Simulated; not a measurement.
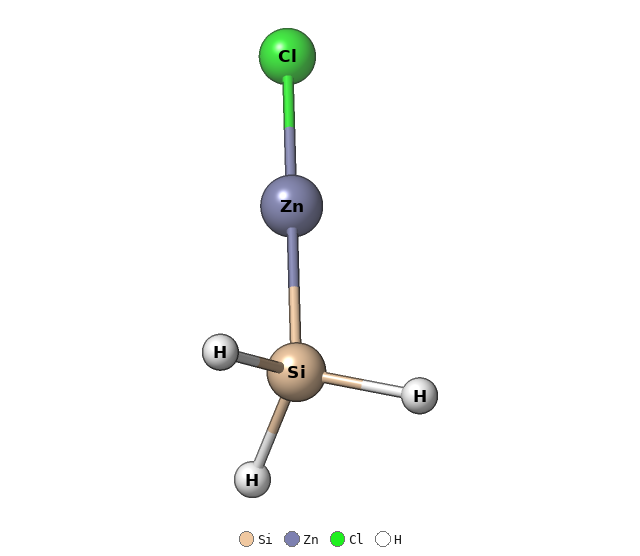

The geometry was computed by an optimisation with PBE0-D4/def2-TZVP. No frequency run is at hand to confirm it as a minimum. Level of theory: RKS PBE0-D4/def2-TZVPP.

Predict the main results.

The species is ClH₃SiZn (`[SiH3][Zn][Cl]`).
- HOMO energy (Kohn–Sham orbital): −8.28 eV
- LUMO energy (Kohn–Sham orbital): −1.09 eV
- HOMO–LUMO gap: 7.19 eV

Time and hardware: the PBE0-D4/def2-TZVPP run behind this (6 atoms in its input) needed 3.7 s on 2 threads of Arm Neoverse V2. The host was shared with other jobs. The program was a development build.
